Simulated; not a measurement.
# SnSe2 monolayer (2H): energy less the reference against strain, fitted and tested on a withheld row

System: SnSe2 monolayer (2H), 1 Sn and 2 Se in the cell.

Method: DFT PBE, scalar-relativistic, plane waves, PAW; PAW set soft_1. Settings shared by all rows: cutoff 420 eV, Gaussian occupations, smearing width 0.1 eV. The width is clamped, so the contraction across the strain that a free sheet shows is left out. Spin-orbit coupling is left out, which can matter for the heavy elements here. The starting cell was built on a prototype and not taken from a measurement. Only the zone centre was solved, so an instability at another wavevector cannot show here.

Energies are extrapolated to zero smearing, and E0 is that at rest; imaginary frequencies occur in the series; the cell is clamped and the atoms are relaxed; all runs use 12×12×1 k points and Gaussian smearing of 0.1 eV.

Computed values, one withheld:

```
strain (%)  energy less the reference (meV/atom)
        -3                                     ?
        -2                                  3.77
        -1                                  0.95
         0                                  0.00
         1                                  0.84
         2                                  3.42
         3                                  7.69
         4                                 13.55
         5                                 20.90
```

Q: Fit the rows given and predict the energy less the reference at strain = -3 %.

**Law.** Counted from rest, the energy starts with the square of the strain, and a cubic term holds the first anharmonic part. In symbols, E = c2 x² + c3 x³, x in %, with energy less the reference in meV/atom.

**Fit.** Least squares on 7 rows gives c2 = 0.8989 and c3 = -0.012805.

```
strain (%)  computed     fit  computed − fit
        -2      3.77   3.698           0.072
        -1      0.95   0.912           0.038
         1      0.84   0.886          -0.046
         2      3.42   3.493          -0.073
         3      7.69   7.744          -0.054
         4     13.55  13.563          -0.013
         5     20.90  20.872           0.028
```

The cubic term is negative, so stretching costs less than compression of the same size.

**Prediction.** At strain = -3 % the law predicts 8.436 meV/atom. The computed value is 8.54 meV/atom, 0.104 above the prediction. The row lies beyond the fitted rows, so this is an extrapolation. The miss is 2.1 times the rms residual of the fit, 0.051.

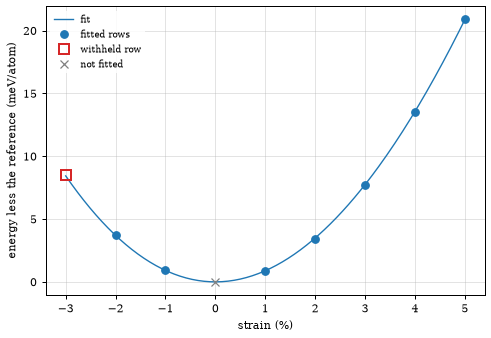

The rows, the fitted law and the withheld row.

Wall times in the study that this comes from, which may hold more runs than are used here (PBE, SnSe2, 3 atoms, cutoff 420 eV), all on 4 threads of Arm Neoverse V1, shared host:

| run | k-mesh | runs | wall time |
| --- | --- | --- | --- |
| cell relaxation | 6×6×1 | 1 | 14 s |
| cell relaxation | 12×12×1 | 2 | 24 to 27 s each |
| DFPT phonons | 12×12×1 | 9 | 99 s to 2.6 min each |
| relaxation of atoms | 12×12×1 | 8 | 44 to 57 s each |

[Logs are printed without paths, hosts, clocks, repeated set-up lines and the standing remarks that a program may print on its own settings, such as how far it seeks lower states.]

[Hosts, paths, dates, database ids (printed as entryN), source tags and the programs' standing remarks are cut or masked in the printed files.]
